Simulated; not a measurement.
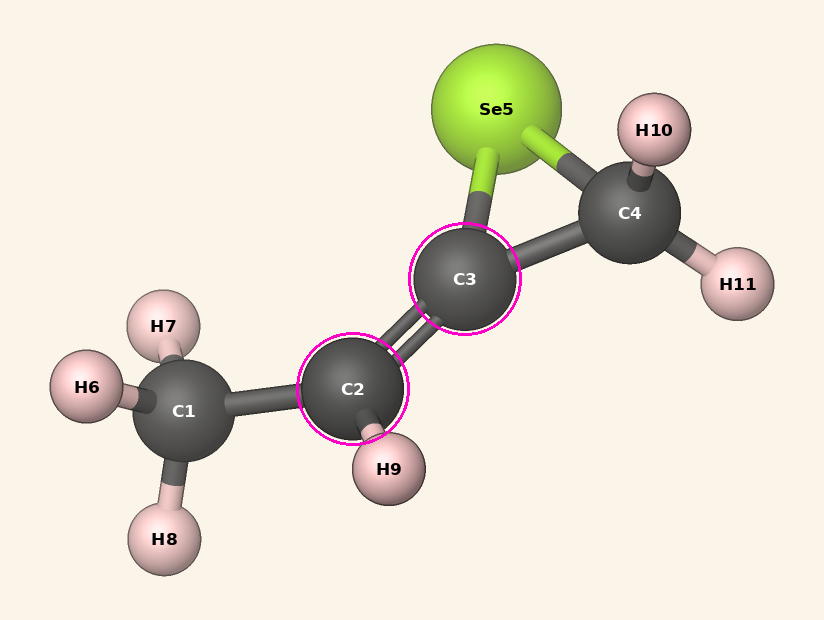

Distant atoms are faded towards the background colour. Circles mark the stereogenic atoms. The geometry was computed by an optimisation with PBE-D4/def2-SVP. No frequency run is at hand to confirm it as a minimum.

Give the R/S and E/Z labels.

C2=C3: Z.

Give a SMILES with the stereochemistry.

C/C=C1/C[Se]1

The calculation behind this (11 atoms in its input) needed 24 s of wall time on 4 threads of Arm Neoverse V1. The host was shared with other jobs. The program was a development build.
